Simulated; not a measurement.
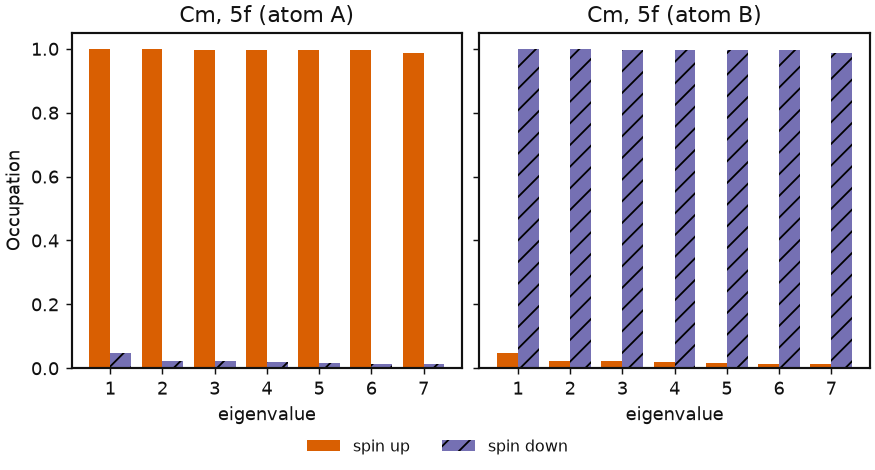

Eigenvalues of the local occupation matrix of the f shell, one panel for each unlike atom (Löwdin-orthogonalised atomic projectors).

System: CmSe₂, space group P4/nmm (No. 129), 6 atoms in the cell, UAs2 type.

```yaml
crystal:
  lattice:
    - [4.30241, 0.00000, 0.00000]
    - [0.00000, 4.30241, 0.00000]
    - [0.00000, 0.00000, 7.58523]
  atoms:
    - { symbol: Cm, position: [0.50000, 0.00000, 0.20580] }
    - { symbol: Cm, position: [0.00000, 0.50000, 0.79420] }
    - { symbol: Se, position: [0.50000, 0.00000, 0.64970] }
    - { symbol: Se, position: [0.00000, 0.50000, 0.35030] }
    - { symbol: Se, position: [0.00000, 0.00000, 0.00000] }
    - { symbol: Se, position: [0.50000, 0.50000, 0.00000] }
```

Level of theory: DFT PBE+U, scalar-relativistic, plane waves, PAW, Ueff = 4 eV on Cm f, spin-polarised, 6×6×4 k mesh, 420 eV cutoff, Gaussian smearing of 0.05 eV.

### How many states of the shell are filled, counting eigenvalues over 0.6?

Counting eigenvalues over 0.6 as filled, Cm (atom A) has 7 filled f states (f⁷), 7 up and 0 down; the eigenvalues sum to 7.1; Cm (atom B) has 7 filled f states (f⁷), 0 up and 7 down; the eigenvalues sum to 7.1. The small eigenvalues come from mixing with neighbours' orbitals.

The run may have settled in a state above the lowest, so this need not be the ground state. The atoms aren't at rest in this cell (largest force 5.4 eV/Å), so the relaxed material can differ. A lower state was found for this cell. The cell is at 15 GPa in this functional. Spin-orbit coupling is left out, which matters for Cm.

Time and hardware: the PBE+U single point behind this (6 atoms in its input) took 8.3 s of wall time on 8 threads of Arm Neoverse V2, with a peak memory of 1 GiB. Launch command: `dft run input.yaml --threads 8 --pin off --max-ram 12288MiB --backend cpu --events-out ev --progress --plain --runs-dir out`. The host was shared, and the program was a development build.
